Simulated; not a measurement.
**Geometry relaxation of MnAlPd (part 1 of 2)**

- system: MnAlPd (12 atoms in the cell)
- method: DFT PBE, scalar-relativistic, plane waves, PAW, spin-polarised

The structure was built on a prototype by a generator; it need not be a known phase. It belongs to a series of runs on one base structure; here: elements placed on the fcc lattice with like neighbours, relaxed further on a centred mesh. Figures and captions count atoms from 1; the log counts them from 0 in places.

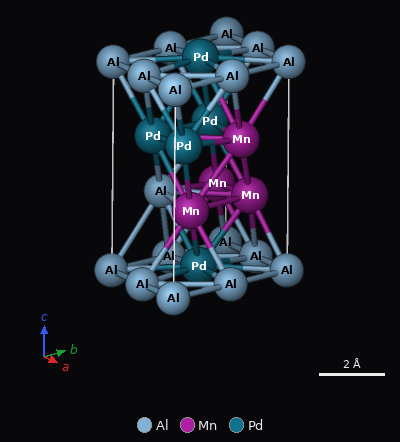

**Figure 1.** The input geometry (ball-and-stick view of the cell of the calculation, seen slightly off an axis).

**Results in brief**

- outcome: converged
- space group (tolerance 0.01 Å): P1 (1)
- electrons treated: 144
- free energy: −45640.7106 eV
- Fermi energy: 15.069 eV
- gap on the k-point mesh: none (metallic)
- net moment of the cell: 1.38 μB
- integrated absolute moment: 13.81 μB
- pressure: 0.02 GPa
- final volume: 173.22 Å³
- largest force (length of the vector) at the end: 0.039 eV/Å
- final cell: a = 5.545 Å, b = 5.513 Å, c = 6.559 Å, α = 89.09°, β = 88.62°, γ = 120.18°
- hardware: 4 threads of Intel Xeon @ 2.50GHz (Skylake/Cascade Lake), 64 GiB of memory available, shared host
- wall time: 91 s (CPU time 5.7 min)
- peak memory: 1.1 GiB

**The input**
```yaml
crystal:
  lattice:
    - [-3.9545053353, -3.875335162, -0.0365752037]
    - [-0.013375002, 3.9252853676, 3.8584496908]
    - [-3.8928777718, 3.7771323948, -3.696921716]
  atoms:
    - { symbol: Al, position: [0.4971292196, 0.9980343948, 0.9960215736] }
    - { symbol: Al, position: [0.9995071355, 0.9963653782, 0.9972014974] }
    - { symbol: Al, position: [0.1698340719, 0.3339722463, 0.3553450939] }
    - { symbol: Al, position: [0.9986237698, 0.5019837764, 0.9959695997] }
    - { symbol: Mn, position: [0.6726826399, 0.3214196371, 0.329417419], spin: 3.45 }
    - { symbol: Mn, position: [0.827692715, 0.6767933408, 0.6452794981], spin: 3.79 }
    - { symbol: Mn, position: [0.6751322969, 0.8426784376, 0.3344598037], spin: -3.18 }
    - { symbol: Mn, position: [0.1628422996, 0.8306055037, 0.3241071615], spin: -2.95 }
    - { symbol: Pd, position: [0.8305976572, 0.1711460147, 0.682313184] }
    - { symbol: Pd, position: [0.3323401341, 0.1710934154, 0.6649462133] }
    - { symbol: Pd, position: [0.4938618103, 0.4973196704, 0.0182646804] }
    - { symbol: Pd, position: [0.3277428371, 0.6746461116, 0.6676836535] }
  symmetry: { detect: false }
basis:
  ecutwfc: 420
kpoints:
  mp_grid: { grid: [4, 4, 3] }
hamiltonian:
  xc: pbe
scf:
  occupations: { method: gaussian, width: 0.1 }
  lower_state_search: "off"
output:
  forces: true
  stress: true
  eigenvalues: true
  populations: true
magnetization:
  spin_polarized: true
relax:
  adjacent_minimum: "off"
  f_tol: 0.04
  max_steps: 25
  cell: { stress_tol: 0.3 }
```

Launch command:
```bash
dft run input.yaml --threads 4 --pin off --max-ram 9216MiB --backend cpu --events-out ev --progress --plain --runs-dir out
```

**The program's output**
```
Engine: dft, x86_64-unknown-linux-gnu
Pseudopotentials: kind: paw
Pseudopotential: Al, paw, valence charge 3, recommended cutoff 420 eV (normal), Al.paw
Pseudopotential: Mn, paw, valence charge 15, recommended cutoff 420 eV (normal), Mn.paw
Pseudopotential: Pd, paw, valence charge 18, recommended cutoff 420 eV (normal), Pd.paw
Functional definition: PBE
  parameter kappa = 0.804
  parameter beta = 0.06672455060314922
  exchange = pbe_x(kappa = kappa, mu = beta*pi^2/3)
  correlation = pbe_c(beta = beta)
Crystal: 12 atoms, lattice volume = 172.862 Å³
Basis set: ecut = 420 eV, 3369 PW (Γ), exchange–correlation on 80×80×90 points (8 copies of the dense FFT grid, shifted against one another)
Bands: 95, of which v1, the nominal top of the filled ones, is band 72 counted from 1 (71 counted from 0)
Symmetry: 1 space group operations
k-points: 26 of 48 (time reversal used)
Non-local potential: Al, projectors of the file, l = 0: 2, l = 1: 2, l = 2: 1
Non-local potential: Mn, projectors of the file, l = 0: 3, l = 1: 2, l = 2: 3, l = 3: 1
Non-local potential: Pd, projectors of the file, l = 0: 2, l = 1: 2, l = 2: 2, l = 3: 1
PAW form: soft (Blöchl's): semilocal exchange-correlation on the pseudo side does not see the compensation charge
PAW one-centre angular grid: Al, 110 points (default); XC on 64 Gauss nodes
PAW one-centre angular grid: Mn, 590 points (default); XC on 64 Gauss nodes
PAW one-centre angular grid: Pd, 590 points (default); XC on 64 Gauss nodes
Initial density: superposition of atomic densities (chi_scale 0.1, normalization cell, long waves kept (reshape's long-wave potential 0.13 eV rms))
Starting moments: Σ|m| = 13.37 μB on 4 of 12 sites
Initial wavefunctions: pseudopotential atomic-orbital guess
Functional: x = pbe(κ = 0.804, μ = 0.2195149727645171), c = pbe(β = 0.06672455060314922)
SCF iter   1: F=—  HF=-45748.956888 eV  |F-HF|=—  |Δ(HF+E_count)|=         —  Δρ=3.85e-1 (↑3.74e-1 ↓3.85e-1)  dr2=1.77e3  dr2_m=3.58e1  M=0.255 μB ∫|m|=1.870 μB  β_m=0.30  ethr=3.10e-3  ⟨swp⟩=5.2  Hψ=17615  notcnv=0  defer=100
preconditioner: auto → Kerker (q_TF=auto, 2.646 Å⁻¹)  [metal: Δε(μ)=0.002 eV  Ē_g=7.535 eV  σ=0.100 eV  W_gap=0.01  n_scr=58 (ndim 8)  ℏωp=25.3 eV  f_vac=0.000  D(μ)=12.11/eV (n_scr^D=120)]
spin=Collinear: Kerker preconditioning applied to the charge; magnetization (m = ρ↑ − ρ↓) channel mixes plain (no charge-response kernel on spin).
SCF iter   2: F=—  HF=-45673.400739 eV  |F-HF|=—  |Δ(HF+E_count)|=    7.56e1  Δρ=2.39e-1 (↑2.39e-1 ↓2.01e-1)  dr2=2.59e2  dr2_m=1.33e1  M=0.535 μB ∫|m|=7.848 μB  β_m=0.30  ethr=3.10e-3  ⟨swp⟩=6.0  Hψ=13083  notcnv=0  defer=710
SCF iter   3: F=—  HF=-45643.460577 eV  |F-HF|=—  |Δ(HF+E_count)|=    2.99e1  Δρ=5.80e-2 (↑4.85e-2 ↓5.80e-2)  dr2=1.40e1  dr2_m=4.04e-1  M=1.626 μB ∫|m|=12.464 μB  β_m=0.30  ethr=3.10e-3  ⟨swp⟩=4.1  Hψ=11334  notcnv=0  defer=705
SCF iter   4: F=—  HF=-45642.184243 eV  |F-HF|=—  |Δ(HF+E_count)|=    1.28e0  Δρ=3.62e-2 (↑3.62e-2 ↓2.92e-2)  dr2=2.26e1  dr2_m=2.00e-1  M=2.027 μB ∫|m|=12.279 μB  β_m=0.30  ethr=3.10e-3  ⟨swp⟩=3.3  Hψ=9491  notcnv=0  defer=666
SCF iter   5: F=—  HF=-45641.428306 eV  |F-HF|=—  |Δ(HF+E_count)|=   7.56e-1  Δρ=2.42e-2 (↑2.42e-2 ↓2.21e-2)  dr2=7.54e0  dr2_m=8.02e-2  M=1.241 μB ∫|m|=12.487 μB  β_m=0.30  ethr=3.10e-3  ⟨swp⟩=3.1  Hψ=6033  notcnv=0  defer=667
SCF iter   6: F=—  HF=-45640.918660 eV  |F-HF|=—  |Δ(HF+E_count)|=   5.10e-1  Δρ=2.43e-2 (↑2.34e-2 ↓2.43e-2)  dr2=4.20e0  dr2_m=1.23e-1  M=1.547 μB ∫|m|=13.060 μB  β_m=0.30  ethr=3.10e-3  ⟨swp⟩=2.5  Hψ=6274  notcnv=0  defer=656
SCF iter   7: F=—  HF=-45640.767041 eV  |F-HF|=—  |Δ(HF+E_count)|=   1.52e-1  Δρ=1.55e-2 (↑1.55e-2 ↓1.34e-2)  dr2=1.12e0  dr2_m=1.31e-1  M=1.432 μB ∫|m|=13.277 μB  β_m=0.30  ethr=2.92e-3  ⟨swp⟩=2.6  Hψ=5080  notcnv=0  defer=655
SCF iter   8: F=—  HF=-45640.692486 eV  |F-HF|=—  |Δ(HF+E_count)|=   7.46e-2  Δρ=9.32e-3 (↑9.32e-3 ↓7.68e-3)  dr2=1.29e-1  dr2_m=8.38e-2  M=1.431 μB ∫|m|=13.303 μB  β_m=0.30  ethr=7.79e-4  ⟨swp⟩=2.7  Hψ=5187  notcnv=0  defer=655
SCF iter   9: F=—  HF=-45640.693367 eV  |F-HF|=—  |Δ(HF+E_count)|=   8.81e-4  Δρ=8.55e-3 (↑5.95e-3 ↓8.55e-3)  dr2=1.69e-1  dr2_m=5.38e-2  M=1.504 μB ∫|m|=13.344 μB  β_m=0.30  ethr=8.99e-5  ⟨swp⟩=2.1  Hψ=5997  notcnv=0  defer=657
SCF iter  10: F=—  HF=-45640.691719 eV  |F-HF|=—  |Δ(HF+E_count)|=   1.65e-3  Δρ=5.17e-3 (↑4.99e-3 ↓5.17e-3)  dr2=4.65e-2  dr2_m=3.32e-2  M=1.452 μB ∫|m|=13.387 μB  β_m=0.30  ethr=8.99e-5  ⟨swp⟩=2.0  Hψ=5136  notcnv=0  defer=657
Mixer restart at iter 10: flushing history
spin-set hold released at iteration 10 (the charge has settled, or the pull on large starting moments outlasts its swing): the magnetisation degrees of freedom join the quasi-Newton model from the next iteration; the mixer history was flushed
SCF iter  11: F=—  HF=-45640.695949 eV  |F-HF|=—  |Δ(HF+E_count)|=   4.23e-3  Δρ=4.05e-3 (↑4.05e-3 ↓4.03e-3)  dr2=7.35e-3  dr2_m=2.44e-2  M=1.449 μB ∫|m|=13.459 μB  β_m=0.51  ethr=3.23e-5  ⟨swp⟩=2.0  Hψ=4971  notcnv=0  defer=657
SCF iter  12: F=—  HF=-45640.703173 eV  |F-HF|=—  |Δ(HF+E_count)|=   7.22e-3  Δρ=3.49e-3 (↑3.38e-3 ↓3.49e-3)  dr2=2.96e-2  dr2_m=1.35e-2  M=1.431 μB ∫|m|=13.525 μB  β_m=0.49  ethr=5.10e-6  ⟨swp⟩=2.1  Hψ=7784  notcnv=0  defer=657
SCF iter  13: F=—  HF=-45640.712607 eV  |F-HF|=—  |Δ(HF+E_count)|=   9.43e-3  Δρ=4.09e-3 (↑3.33e-3 ↓4.09e-3)  dr2=9.50e-2  dr2_m=3.75e-3  M=1.441 μB ∫|m|=13.621 μB  β_m=0.51  ethr=5.10e-6  ⟨swp⟩=2.3  Hψ=8216  notcnv=0  defer=657
SCF iter  14: F=—  HF=-45640.709400 eV  |F-HF|=—  |Δ(HF+E_count)|=   3.21e-3  Δρ=2.32e-3 (↑2.32e-3 ↓1.57e-3)  dr2=3.35e-2  dr2_m=6.02e-4  M=1.384 μB ∫|m|=13.736 μB  β_m=0.40  ethr=5.10e-6  ⟨swp⟩=2.2  Hψ=8415  notcnv=0  defer=657
SCF iter  15: F=—  HF=-45640.708033 eV  |F-HF|=—  |Δ(HF+E_count)|=   1.37e-3  Δρ=8.88e-4 (↑8.88e-4 ↓5.92e-4)  dr2=4.42e-3  dr2_m=2.57e-4  M=1.403 μB ∫|m|=13.735 μB  β_m=0.38  ethr=5.10e-6  ⟨swp⟩=2.0  Hψ=6682  notcnv=0  defer=657
SCF iter  16: F=—  HF=-45640.707988 eV  |F-HF|=—  |Δ(HF+E_count)|=   4.48e-5  Δρ=4.38e-4 (↑4.31e-4 ↓4.38e-4)  dr2=1.31e-3  dr2_m=1.65e-4  M=1.400 μB ∫|m|=13.734 μB  β_m=0.57  ethr=3.07e-6  ⟨swp⟩=1.4  Hψ=4347  notcnv=0  defer=657
SCF iter  17: F=—  HF=-45640.708245 eV  |F-HF|=—  |Δ(HF+E_count)|=   2.58e-4  Δρ=7.99e-4 (↑7.99e-4 ↓6.27e-4)  dr2=4.53e-3  dr2_m=9.40e-5  M=1.380 μB ∫|m|=13.739 μB  β_m=0.43  ethr=9.13e-7  ⟨swp⟩=2.0  Hψ=5180  notcnv=0  defer=657  recentre
SCF iter  18: F=—  HF=-45640.708054 eV  |F-HF|=—  |Δ(HF+E_count)|=   1.91e-4  Δρ=1.22e-4 (↑9.94e-5 ↓1.22e-4)  dr2=3.81e-5  dr2_m=1.42e-5  M=1.386 μB ∫|m|=13.744 μB  β_m=0.66  ethr=9.13e-7  ⟨swp⟩=2.0  Hψ=4973  notcnv=0  defer=657
SCF iter  19: F=—  HF=-45640.708205 eV  |F-HF|=—  |Δ(HF+E_count)|=   1.51e-4  Δρ=9.53e-5 (↑5.83e-5 ↓9.53e-5)  dr2=2.59e-5  dr2_m=4.89e-6  M=1.384 μB ∫|m|=13.742 μB  β_m=0.75  ethr=2.64e-8  ⟨swp⟩=2.2  Hψ=7156  notcnv=0  defer=658
SCF iter  20: F=—  HF=-45640.708210 eV  |F-HF|=—  |Δ(HF+E_count)|=   4.35e-6  Δρ=9.65e-5 (↑5.13e-5 ↓9.65e-5)  dr2=4.71e-5  dr2_m=1.69e-6  M=1.382 μB ∫|m|=13.742 μB  β_m=0.68  ethr=1.80e-8  ⟨swp⟩=2.0  Hψ=6191  notcnv=0  defer=658
SCF iter  21: F=—  HF=-45640.708209 eV  |F-HF|=—  |Δ(HF+E_count)|=   6.70e-7  Δρ=8.42e-5 (↑8.42e-5 ↓7.06e-5)  dr2=4.78e-5  dr2_m=1.19e-6  M=1.383 μB ∫|m|=13.742 μB  β_m=0.53  ethr=1.80e-8  ⟨swp⟩=2.0  Hψ=6761  notcnv=0  defer=658
SCF iter  22: F=—  HF=-45640.708207 eV  |F-HF|=—  |Δ(HF+E_count)|=   2.08e-6  Δρ=3.34e-5 (↑3.34e-5 ↓1.96e-5)  dr2=3.16e-6  dr2_m=6.31e-7  M=1.382 μB ∫|m|=13.743 μB  β_m=0.65  ethr=1.80e-8  ⟨swp⟩=2.0  Hψ=4512  notcnv=0  defer=658
SCF iter  23: F=—  HF=-45640.708207 eV  |F-HF|=—  |Δ(HF+E_count)|=   1.33e-7  Δρ=2.23e-5 (↑2.23e-5 ↓1.07e-5)  dr2=1.82e-6  dr2_m=1.68e-7  M=1.381 μB ∫|m|=13.743 μB  β_m=0.70  ethr=2.19e-9  ⟨swp⟩=2.4  Hψ=6429  notcnv=0  defer=658
SCF iter  24: F=—  HF=-45640.708207 eV  |F-HF|=—  |Δ(HF+E_count)|=   1.29e-7  Δρ=2.32e-5 (↑2.32e-5 ↓1.37e-5)  dr2=2.86e-6  dr2_m=6.41e-8  M=1.381 μB ∫|m|=13.744 μB  β_m=0.51  ethr=1.26e-9  ⟨swp⟩=2.3  Hψ=6129  notcnv=0  defer=658
SCF iter  25: F=—  HF=-45640.708207 eV  |F-HF|=—  |Δ(HF+E_count)|=   1.15e-7  Δρ=1.18e-5 (↑1.13e-5 ↓1.18e-5)  dr2=1.12e-6  dr2_m=1.15e-8  M=1.381 μB ∫|m|=13.744 μB  β_m=0.37  ethr=1.26e-9  ⟨swp⟩=2.0  Hψ=5158  notcnv=0  defer=658
SCF iter  26: F=-45640.708207 eV  HF=-45640.708207 eV  |F-HF|=1.02e-8  |Δ(HF+E_count)|=   5.52e-8  Δρ=2.58e-6 (↑2.58e-6 ↓2.28e-6)  dr2=1.87e-8  dr2_m=7.25e-9  M=1.381 μB ∫|m|=13.744 μB  ethr=6.94e-11  ⟨swp⟩=10.6  Hψ=24303  notcnv=0
SCF 1 converged in 26 iterations: F = -45640.708207 eV  dr2 = 1.87e-8
  greatest PAW one-centre occupation: 1.002 electrons in one spin orbital (limit 2), on the Mn atom at site 5 (counted from 0), in its partial waves of l = 1
relax step   1: F+E_penalty+E_count = -45640.70820683 eV  Δ(F+E_penalty+E_count) = +0.000e0 eV  max|allowed force component| = 6.162e-2 eV/Å  Δτ_max = 0.0000 Å  P = +0.273 GPa  Ω = 172.862 Å³  (26 SCF iters, dr2 threshold 1.00e-7 eV, accepted)
Crystal: 12 atoms, lattice volume = 173.224 Å³
Basis set: ecut = 420 eV, 3381 PW (Γ), exchange–correlation on 80×80×90 points (8 copies of the dense FFT grid, shifted against one another)
Initial density: handed on by an earlier stage of this run
Starting moments: Σ|m| = 13.37 μB on 4 of 12 sites; this step starts from the density that it was given
Initial wavefunctions: those handed on with the density
iter 1 solved again at ethr=4.68e-6 eV; its pass at ethr=3.10e-3 eV (dr2=6.73e-3 eV) is discarded
SCF iter   1: F=—  HF=-45640.711024 eV  |F-HF|=—  |Δ(HF+E_count)|=         —  Δρ=9.66e-4 (↑9.66e-4 ↓9.19e-4)  dr2=6.94e-3  dr2_m=5.94e-4  M=1.378 μB ∫|m|=13.785 μB  β_m=0.30  ethr=4.68e-6  ⟨swp⟩=2.7  Hψ=19495  notcnv=0
preconditioner: auto → Kerker (q_TF=auto, 2.646 Å⁻¹)  [metal: Δε(μ)=0.014 eV  Ē_g=6.696 eV  σ=0.100 eV  W_gap=0.08  n_scr=58 (ndim 8)  ℏωp=25.2 eV  f_vac=0.000  D(μ)=8.43/eV (n_scr^D=78)]
spin=Collinear: Kerker preconditioning applied to the charge; magnetization (m = ρ↑ − ρ↓) channel mixes plain (no charge-response kernel on spin).
SCF iter   2: F=—  HF=-45640.710604 eV  |F-HF|=—  |Δ(HF+E_count)|=   4.20e-4  Δρ=7.74e-4 (↑5.68e-4 ↓7.74e-4)  dr2=1.91e-3  dr2_m=3.44e-4  M=1.383 μB ∫|m|=13.783 μB  β_m=0.37  ethr=4.68e-6  ⟨swp⟩=1.0  Hψ=4940  notcnv=0
SCF iter   3: F=—  HF=-45640.710508 eV  |F-HF|=—  |Δ(HF+E_count)|=   9.57e-5  Δρ=7.01e-4 (↑7.01e-4 ↓4.21e-4)  dr2=2.67e-3  dr2_m=1.54e-4  M=1.376 μB ∫|m|=13.787 μB  β_m=0.41  ethr=1.33e-6  ⟨swp⟩=2.0  Hψ=5416  notcnv=0
SCF iter   4: F=—  HF=-45640.710455 eV  |F-HF|=—  |Δ(HF+E_count)|=   5.32e-5  Δρ=5.95e-4 (↑5.53e-4 ↓5.95e-4)  dr2=2.72e-3  dr2_m=4.67e-5  M=1.385 μB ∫|m|=13.792 μB  β_m=0.32  ethr=1.33e-6  ⟨swp⟩=2.3  Hψ=6490  notcnv=0
SCF iter   5: F=—  HF=-45640.710296 eV  |F-HF|=—  |Δ(HF+E_count)|=   1.59e-4  Δρ=1.43e-4 (↑1.10e-4 ↓1.43e-4)  dr2=1.05e-4  dr2_m=3.62e-6  M=1.381 μB ∫|m|=13.792 μB  β_m=0.35  ethr=1.33e-6  ⟨swp⟩=1.0  Hψ=4941  notcnv=0
SCF iter   6: F=—  HF=-45640.710440 eV  |F-HF|=—  |Δ(HF+E_count)|=   1.44e-4  Δρ=1.21e-4 (↑1.21e-4 ↓8.78e-5)  dr2=7.96e-5  dr2_m=2.98e-6  M=1.379 μB ∫|m|=13.794 μB  β_m=0.34  ethr=7.31e-8  ⟨swp⟩=1.9  Hψ=5968  notcnv=0
SCF iter   7: F=—  HF=-45640.710437 eV  |F-HF|=—  |Δ(HF+E_count)|=   3.09e-6  Δρ=6.36e-5 (↑5.11e-5 ↓6.36e-5)  dr2=2.51e-5  dr2_m=1.13e-6  M=1.380 μB ∫|m|=13.794 μB  β_m=0.40  ethr=5.53e-8  ⟨swp⟩=1.0  Hψ=4940  notcnv=0
SCF iter   8: F=—  HF=-45640.710436 eV  |F-HF|=—  |Δ(HF+E_count)|=   7.08e-7  Δρ=4.98e-5 (↑4.98e-5 ↓4.17e-5)  dr2=1.55e-5  dr2_m=4.96e-7  M=1.379 μB ∫|m|=13.795 μB  β_m=0.35  ethr=1.74e-8  ⟨swp⟩=1.5  Hψ=5057  notcnv=0
SCF iter   9: F=—  HF=-45640.710435 eV  |F-HF|=—  |Δ(HF+E_count)|=   1.06e-6  Δρ=1.54e-5 (↑1.54e-5 ↓1.15e-5)  dr2=1.31e-6  dr2_m=1.14e-7  M=1.380 μB ∫|m|=13.795 μB  β_m=0.59  ethr=1.08e-8  ⟨swp⟩=1.0  Hψ=4940  notcnv=0
SCF iter  10: F=-45640.710435 eV  HF=-45640.710435 eV  |F-HF|=1.16e-7  |Δ(HF+E_count)|=   1.16e-8  Δρ=5.70e-6 (↑5.70e-6 ↓5.64e-6)  dr2=1.50e-7  dr2_m=2.15e-8  M=1.380 μB ∫|m|=13.795 μB  ethr=3.42e-10  ⟨swp⟩=3.2  Hψ=12884  notcnv=0
SCF 2 converged in 10 iterations: F = -45640.710435 eV  dr2 = 1.50e-7
relax step   2: F+E_penalty+E_count = -45640.71043463 eV  Δ(F+E_penalty+E_count) = -2.228e-3 eV  max|allowed force component| = 3.372e-2 eV/Å  Δτ_max = 0.0080 Å  P = +0.024 GPa  Ω = 173.224 Å³  energy of the carried Pulay correction = -1.538e-4 eV  (10 SCF iters, dr2 threshold 4.92e-7 eV, accepted)
Initial wavefunctions: pseudopotential atomic-orbital guess (no wavefunctions were taken with the density)
iter 1 solved again at ethr=9.05e-8 eV; its pass at ethr=3.10e-3 eV (dr2=1.30e-4 eV) is discarded
SCF iter   1: F=—  HF=-45640.710510 eV  |F-HF|=—  |Δ(HF+E_count)|=         —  Δρ=2.29e-5 (↑2.29e-5 ↓2.27e-5)  dr2=2.21e-7  dr2_m=2.16e-8  M=1.380 μB ∫|m|=13.795 μB  β_m=0.30  ethr=9.05e-8  ⟨swp⟩=3.0  Hψ=30259  notcnv=0
preconditioner: auto → Kerker (q_TF=auto, 2.646 Å⁻¹)  [metal: Δε(μ)=0.014 eV  Ē_g=6.694 eV  σ=0.100 eV  W_gap=0.08  n_scr=58 (ndim 8)  ℏωp=25.2 eV  f_vac=0.000  D(μ)=8.47/eV (n_scr^D=78)]
spin=Collinear: Kerker preconditioning applied to the charge; magnetization (m = ρ↑ − ρ↓) channel mixes plain (no charge-response kernel on spin).
SCF iter   2: F=—  HF=-45640.710575 eV  |F-HF|=—  |Δ(HF+E_count)|=   6.57e-5  Δρ=1.65e-5 (↑1.65e-5 ↓1.61e-5)  dr2=1.92e-7  dr2_m=1.76e-8  M=1.380 μB ∫|m|=13.795 μB  β_m=0.41  ethr=1.53e-10  ⟨swp⟩=2.0  Hψ=8419  notcnv=0
SCF iter   3: F=—  HF=-45640.710578 eV  |F-HF|=—  |Δ(HF+E_count)|=   2.74e-6  Δρ=1.13e-5 (↑1.06e-5 ↓1.13e-5)  dr2=1.91e-7  dr2_m=9.71e-9  M=1.380 μB ∫|m|=13.795 μB  β_m=0.42  ethr=1.33e-10  ⟨swp⟩=1.2  Hψ=4955  notcnv=0
SCF iter   4: F=—  HF=-45640.710580 eV  |F-HF|=—  |Δ(HF+E_count)|=   1.63e-6  Δρ=6.62e-6 (↑6.62e-6 ↓3.74e-6)  dr2=2.19e-7  dr2_m=6.78e-9  M=1.379 μB ∫|m|=13.795 μB  β_m=0.32  ethr=1.32e-10  ⟨swp⟩=2.0  Hψ=6103  notcnv=0
SCF iter   5: F=—  HF=-45640.710580 eV  |F-HF|=—  |Δ(HF+E_count)|=   1.05e-7  Δρ=2.86e-6 (↑2.86e-6 ↓2.65e-6)  dr2=1.02e-8  dr2_m=2.30e-9  M=1.379 μB ∫|m|=13.795 μB  β_m=0.41  ethr=1.32e-10  ⟨swp⟩=1.0  Hψ=4940  notcnv=0
SCF iter   6: F=-45640.710580 eV  HF=-45640.710580 eV  |F-HF|=6.83e-8  |Δ(HF+E_count)|=   2.61e-8  Δρ=2.35e-6 (↑2.27e-6 ↓2.35e-6)  dr2=4.13e-9  dr2_m=1.62e-9  M=1.379 μB ∫|m|=13.795 μB  ethr=3.00e-12  ⟨swp⟩=2.9  Hψ=14519  notcnv=0
SCF 3 converged in 6 iterations: F = -45640.710580 eV  dr2 = 4.13e-9
relax step   3: F+E_penalty+E_count = -45640.71057974 eV  Δ(F+E_penalty+E_count) = -1.451e-4 eV  max|allowed force component| = 3.363e-2 eV/Å  Δτ_max = 0.0000 Å  P = +0.024 GPa  Ω = 173.224 Å³  stress off target by 1.12e-1 GPa  SCF on the basis re-selected at this cell (its energy is not comparable with the rows above)  (6 SCF iters)
```

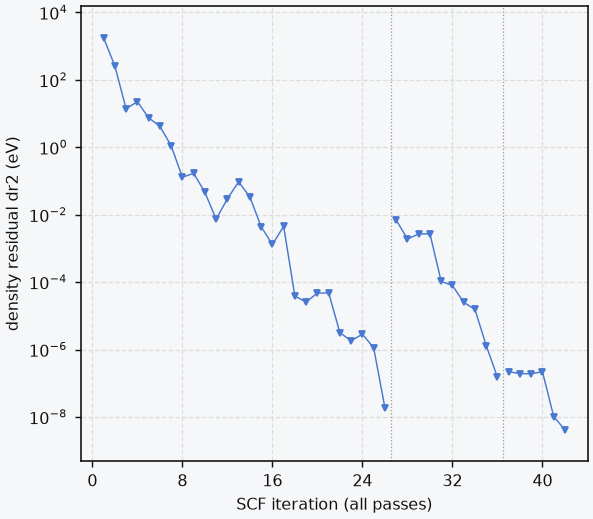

**Figure 2.** Convergence of the self-consistent field: density residual dr2 against the SCF iteration. The dotted lines part the SCF passes of the relaxation: geometry steps, rejected trials and re-solves on a re-selected basis. The passes take 26, 10 and 6 iterations.
